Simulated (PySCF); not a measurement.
**C₄H₁₅PSi₃: density, localisation and related maps**

The calculation's input:

```
{"job": {"kind": "nmr", "xc": "PBE0", "basis": "pcSseg-1"}, "charge": 0, "multiplicity": 1}
C      0.676912     3.222556     0.028894
C      0.897401     1.983979    -0.377686
Si    -0.080368     0.488888     0.252051
P     -1.338712     1.232909     1.984318
C     -1.281596    -0.147174    -1.090281
Si    -2.390388    -1.592526    -0.554174
C      1.153218    -0.890393     0.747330
Si     2.172271    -1.654362    -0.663506
H     -0.093128     3.437946     0.756506
H      1.235500     4.073054    -0.332042
H      1.674750     1.798278    -1.107953
H     -1.497551    -0.015532     2.555014
H     -0.248947     1.518171     2.786122
H     -0.704302    -0.441120    -1.966025
H     -1.918636     0.679964    -1.403283
H     -3.200159    -1.210420     0.605594
H     -1.558354    -2.751237    -0.203722
H     -3.273659    -1.955480    -1.666323
H      1.838137    -0.491203     1.497245
H      0.599385    -1.691427     1.239116
H      2.979131    -0.619420    -1.316365
H      3.064844    -2.677012    -0.105553
H      1.289501    -2.271453    -1.655197
```

Command:

```sh
OMP_NUM_THREADS=1 python probes_run.py task.json out
```

Geometry: GFN2-xTB.

Method: PySCF, PBE0/pcSseg-1, SCF density, gas phase, non-relativistic.

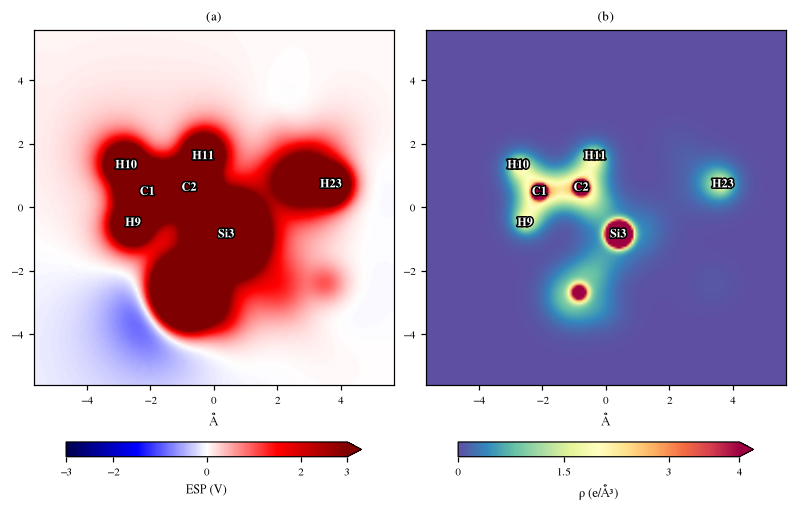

Figure 1. (a) electrostatic potential; (b) total electron density on the plane of atoms C1, C2 and Si3.

### Interpret the plot.

The section cuts through C, Si and H sites. C–C (1.32 Å): ρ is about 2.3 e/Å³ halfway. C–Si (1.89 Å): ρ is about 0.93 e/Å³ halfway. C–H (1.08 Å): ρ at the midpoint is about 2 e/Å³. In this plane, outside the dense part of the molecule, the potential is most negative (−0.9 V) near P4, which lies off the plane.

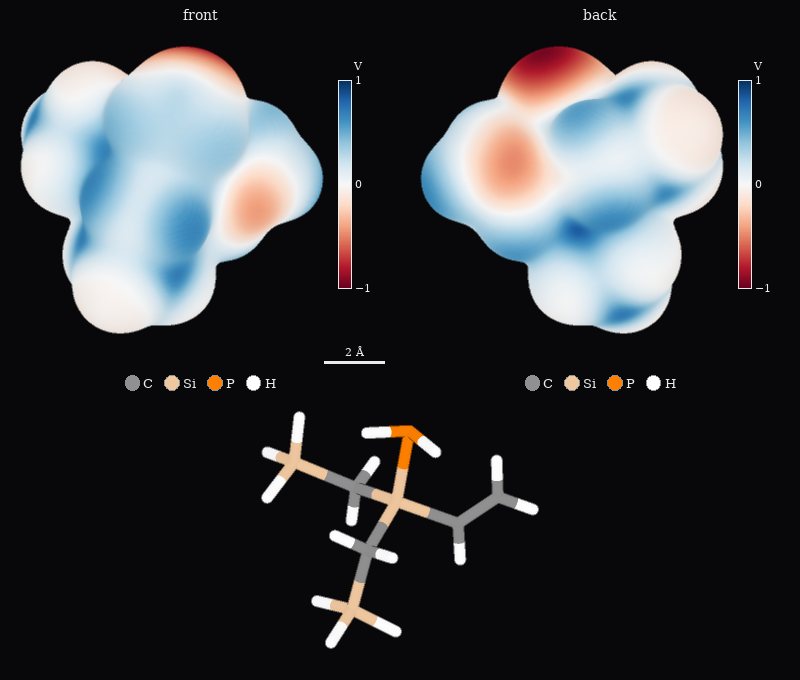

Figure 2. The molecular electrostatic potential painted on the density surface at 0.001 e/bohr³, seen from the front and from behind; red is negative and blue positive. The bare structure is drawn below in the same view.

### Describe the electrostatic potential map.

The most negative region (about −0.9 V) lies over P4, the most positive (about +0.7 V) over the H and Si atoms.

### What dipole moment does the calculation give?

Its dipole moment is 1.04 D.

Time and hardware: the PBE0/pcSseg-1 NMR shielding run behind this (23 atoms in its input) took 3.8 min of wall time on one thread of Intel Xeon at 2.5 GHz, with a peak memory of 1.1 GiB. The host was shared, so the time is rough.
